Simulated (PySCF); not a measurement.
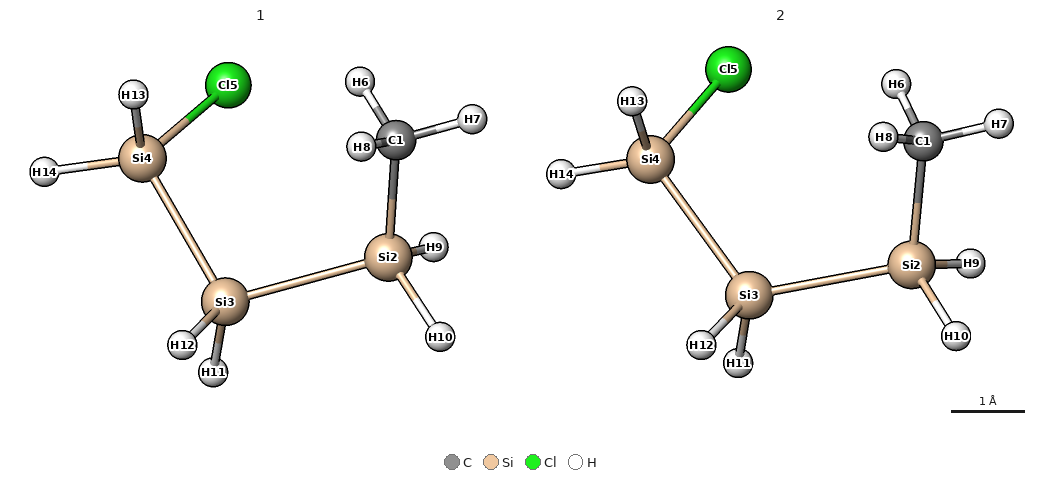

Two geometries of CH₉ClSi₃, drawn at one scale. One is the start of a relaxation, the other its converged end. The picture is a ball-and-stick view, seen at a tilt.

The calculation used PBE0-D3(BJ)/def2-SVP geometry optimisation, gas phase in PySCF. 

> Which of the two is the end point?

Structure 1 is the relaxed one. The start comes from GFN2-xTB. Its atoms were then displaced at random by about 0.01 Å. After 8 geometry steps the energy has fallen by 6.50 kcal/mol. The largest move after the best rigid fit is that of Cl5, 0.40 Å. Largest moves by element: Cl 0.40 Å, H 0.38 Å, Si 0.17 Å, C 0.15 Å. Some distances before and after: Si4–H14 1.414 → 1.492 Å, Si4–Cl5 2.045 → 2.090 Å, Si2–H10 1.460 → 1.498 Å, Si2–Si3 2.316 → 2.350 Å. Bond angles that change, for instance: Si2–Si3–Si4 116.6° → 106.0°, Si3–Si2–H9 112.9° → 107.9°, H11–Si3–H12 103.7° → 108.5°.

Run time: the PBE0-D3(BJ)/def2-SVP geometry optimisation behind this (14 atoms in its input) needed 73 s on one thread of Arm Neoverse V1, with a peak memory of 0.52 GiB. The host was shared with other jobs.
